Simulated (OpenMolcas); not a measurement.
# C2F2 (SMILES FC#CF): HF/pcseg-2 (RICD fitting, fitting threshold 1e-06)

What is the vertical singlet–triplet gap of C2F2 at HF/pcseg-2 (RICD fitting, fitting threshold 1e-06)? 

The results are computed with OpenMolcas 26.06.

**1. The molecule**

C2F2 has 4 atoms, charge 0, and is taken as a singlet. SMILES: `FC#CF`. Geometry: relaxed at PBE0-D4/def2-TZVP.

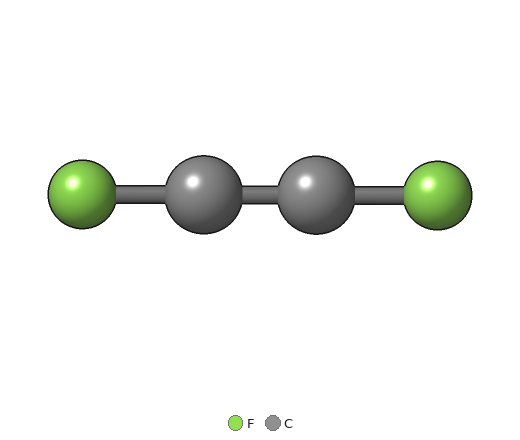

Viewed from a chosen angle; fluorine green, carbon grey.

**2. The energy at HF/pcseg-2 (RICD fitting, fitting threshold 1e-06)**

The input, job.input:

```
* C2F2 Hartree-Fock
&GATEWAY
BasLib = $CurrDir
Coord
4
bohr
F     -0.25775864     0.24188494     3.50128456
C     -0.06368377     0.05706973     1.10208828
C      0.11602918    -0.11413946    -1.12136348
F      0.31010406    -0.29895467    -3.52055977
Basis = pcseg-2
Group = NoSym
RICD
CDThreshold = 1e-06
&SEWARD
&SCF
PrOrbitals = 0
```

The basis set pcseg-2 is read from a file made from the Basis Set Exchange's data (not shown).

Command:

```console
$ export MOLCAS_MEM=1860
$ pymolcas job.input > job.log
```

The program printed:

```text
--- Start Module: gateway ---
[...]
--- Stop Module: gateway /rc=_RC_ALL_IS_WELL_ ---
--- Start Module: seward ---
[...]
      Basis functions          120
--- Stop Module: seward /rc=_RC_ALL_IS_WELL_ ---
[...]
--- Start Module: scf ---
[...]
       Convergence after  10 Iterations
[...]
::    Total SCF energy                               -274.5686141775
[...]
      Total spin, S                                     0.0000000000
[...]
      Total electronic charge=   30.000000
      Total            charge=   -0.000000
[...]
      Dipole Moment (debye):
      Origin of the operator (angstrom)=    0.0139   -0.0151   -0.0051
                   X= -3.4984E-09               Y=  2.5806E-09               Z=  3.5126E-08           Total=  3.5394E-08
      Quadrupole Moment (debye*angstrom):
[...]
--- Stop Module: scf /rc=_RC_ALL_IS_WELL_ ---
[...]
```

It took 6.6 s on 1 thread of Arm Neoverse V1, shared host; peak memory 0.093 GiB.

**3. The triplet, same level**

The input, job.input:

```
* C2F2 Hartree-Fock
&gateway
baslib=$CurrDir
coord
4
bohr
F     -0.25775864     0.24188494     3.50128456
C     -0.06368377     0.05706973     1.10208828
C      0.11602918    -0.11413946    -1.12136348
F      0.31010406    -0.29895467    -3.52055977
basis=pcseg-2
group=NoSym
ricd
cdthreshold=1e-06
&seward
&scf
uhf
spin=3
prorbitals=0
```

The basis set pcseg-2 is read from a file made from the Basis Set Exchange's data (not shown).

Command:

```console
$ export MOLCAS_MEM=1860
$ pymolcas job.input > job.log
```

The program printed:

```text
--- Start Module: gateway ---
[...]
--- Stop Module: gateway /rc=_RC_ALL_IS_WELL_ ---
--- Start Module: seward ---
[...]
      Basis functions          120
--- Stop Module: seward /rc=_RC_ALL_IS_WELL_ ---
[...]
--- Start Module: scf ---
[...]
       Convergence after  20 Iterations
[...]
::    Total SCF energy                               -274.3162515226
[...]
      Total spin, S                                     1.0043160499
[...]
      Total electronic charge=   30.000000
      Total            charge=   -0.000000
[...]
      Dipole Moment (debye):
      Origin of the operator (angstrom)=    0.0139   -0.0151   -0.0051
                   X= -3.7361E-06               Y=  3.5918E-06               Z=  1.3155E-05           Total=  1.4139E-05
      Quadrupole Moment (debye*angstrom):
[...]
--- Stop Module: scf /rc=_RC_ALL_IS_WELL_ ---
[...]
```

Run time: 15 s. Hardware: 1 thread of Arm Neoverse V1, shared host; peak memory 0.093 GiB.

**4. Summary of results**

Level: HF/pcseg-2 (RICD fitting, fitting threshold 1e-06).

| quantity | value |
| --- | --- |
| singlet: total energy | -274.56861 Eh |
| singlet: dipole moment | 0.00 D |
| singlet: HOMO energy | -11.59 eV |
| singlet: LUMO energy | 4.10 eV |
| singlet: HOMO–LUMO gap | 15.69 eV |
| triplet: total energy | -274.31625 Eh |
| triplet: dipole moment | 0.00 D |
| triplet: HOMO energy (highest over α and β) | -4.20 eV |
| triplet: LUMO energy (lowest over α and β) | -0.78 eV |
| triplet: ⟨S²⟩ | 2.013 |
| vertical energy of the triplet above the singlet | 6.867 eV |

**Reading.** At this shape the triplet lies 6.87 eV (158 kcal/mol) above the singlet.
